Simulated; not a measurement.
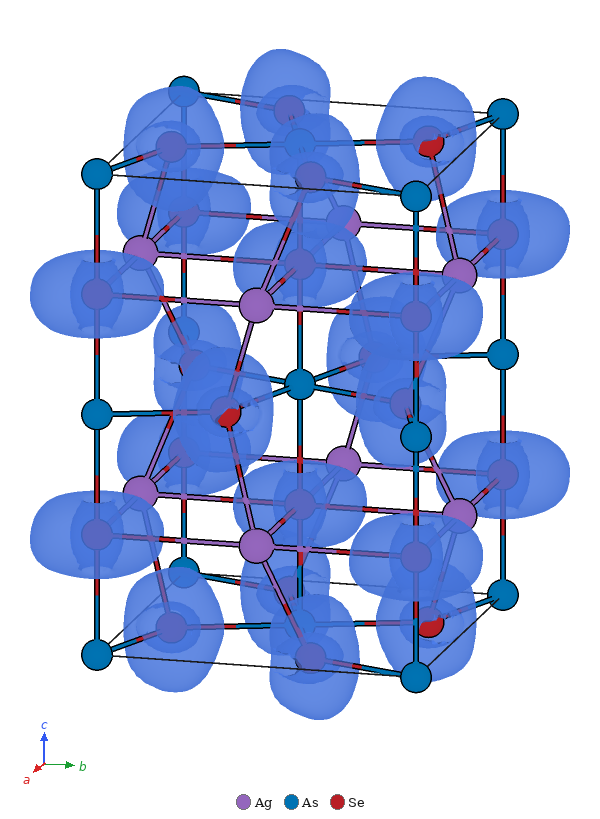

The picture shows: AgAsSe3. Isosurface of the electron localisation function at 0.7 (blue), seen slightly off an axis. Core shells and regions of very low density are left out. Sticks mark near contacts.

Space group I4/mcm; a cell that goes back to a database of computed crystals (as listed there, or changed since), not necessarily the ambient phase; started from the SrTiO3-140 prototype, which need not be the ambient phase.

Theory: DFT, r2SCAN+rVV10, plane waves, PAW.

Core electrons are frozen (PAW), and the valence fields are smoothed inside the atomic spheres.

**Where are the electrons localised?**

The ELF exceeds this value in twelve regions wrapped around Se (the valence shell of each), counted in one cell of 20 atoms. Regions shared between cells count once.

Values along some short contacts:
As–Se (2.56 Å): the ELF peaks at about 0.70 between the atoms. Se–Se (2.56 Å): the ELF peaks at about 0.70 between the atoms.

Cost: the r2SCAN+rVV10 single point behind this (10 atoms in its input) took 46 s of wall time on 4 threads of Arm Neoverse V1, with a peak memory of 2.1 GiB. The host was shared with other jobs. The program was a development build.
